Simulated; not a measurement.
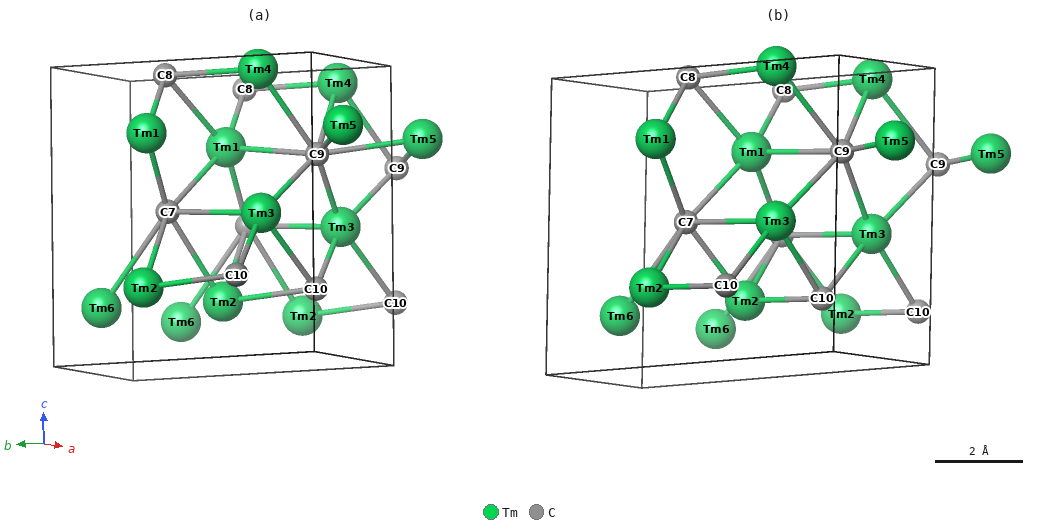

The structure of crystalline Tm$_{3}$C$_{2}$ (a generated structure, set up in P1) (coarse preliminary run) before (left) and after (right) a relaxation, at one scale.

Style: ball-and-stick. Shown: the cell of the calculation, repeated 2 × 1 × 1 with one cell outlined, from a free direction.

The calculation used an electronic-structure code, DFT PBE, scalar-relativistic, plane waves, PAW; 4f electrons in the core of a trivalent norm-conserving potential.

The input:
```yaml
crystal:
  lattice:
    - [-3.4487271306, 0.0341997443, 0.0131833981]
    - [0.0261760117, -0.0302057145, -7.0527984721]
    - [0.0683994886, -6.9278067904, -0.0304258695]
  atoms:
    - { symbol: Tm, position: [1.0719628921, 0.6569724634, 0.7658673231] }
    - { symbol: Tm, position: [0.9992260821, 0.652450786, 0.2466798132] }
    - { symbol: Tm, position: [0.44205483, 0.3334610875, 0.5008344076] }
    - { symbol: Tm, position: [0.4748732758, 0.349151224, 0.9837898588] }
    - { symbol: Tm, position: [0.4637205492, 0.0221736762, 0.7797944087] }
    - { symbol: Tm, position: [0.5484129146, -0.018528754, 0.2211605592] }
    - { symbol: C, position: [0.5107272896, 0.7123048999, 0.5272522923] }
    - { symbol: C, position: [0.4953535512, 0.7120403525, 0.9818759649] }
    - { symbol: C, position: [0.9846946341, 0.2815227877, 0.7201278486] }
    - { symbol: C, position: [1.0089739813, 0.2984514768, 0.2726175235] }
basis:
  ecutwfc: 690
kpoints:
  mp_grid: { grid: [6, 4, 4] }
hamiltonian:
  xc: pbe
  pseudopotentials:
    kind: paw
    paw: { Tm: "pseudopotentials/pbe/nc/lanthanide_3plus/Tm.nc.paw" }
scf:
  occupations: { method: gaussian, width: 0.2 }
  lower_state_search: "off"
output:
  forces: true
  stress: true
  eigenvalues: true
relax:
  adjacent_minimum: "off"
  f_tol: 0.025
  max_steps: 60
  cell: { stress_tol: 0.25 }
```

Command:
```bash
dft run input.yaml --threads 1 --pin off --max-ram 2560MiB --backend cpu --events-out ev --progress --plain --runs-dir out
```

**What changed between the two?**

The run was cut off at its time limit before the relaxation converged, so the last structure is only a point on the way. After 5 geometry steps the energy has fallen by 353 meV per atom. The largest force component goes from 3.5 to 0.51 eV/Å. Pressure: 6.91 GPa at the start and −0.45 GPa at the end. The largest move relative to the cell is that of Tm6, 0.72 Å roughly along +a. Largest moves by element: Tm 0.72 Å, C 0.62 Å. The volume changes by +5.2 %, with a 3.449 → 3.599 Å (+4.4 %), b 7.053 → 7.360 Å (+4.4 %), c 6.928 → 6.851 Å (−1.1 %), α 89.5° → 93.2°, β 91.1° → 90.5°, γ 90.4° → 102.0°. Some distances before and after: Tm6–C10 2.948 → 4.392 Å, Tm5–C9 2.500 → 3.540 Å, Tm3–Tm6 4.376 → 3.402 Å, Tm4–Tm6 4.433 → 3.473 Å. Near contacts open, among them: Tm5–C9 (2.50 → 3.54 Å), Tm6–C10 (2.95 → 4.39 Å). Bond angles that change, for instance: Tm3–C10–Tm6 125.1° → 88.4°, Tm2–C10–Tm6 142.2° → 176.6°, Tm4–C10–Tm6 68.2° → 92.8°. The space group stays P1 (No. 1).

Cost: the PBE cell relaxation behind this (10 atoms in its input) was stopped at its time limit after 8.6 min of wall time on one thread of Arm Neoverse V2, with a peak memory of 0.93 GiB. The host was shared, so the time is rough. The program was a development build.
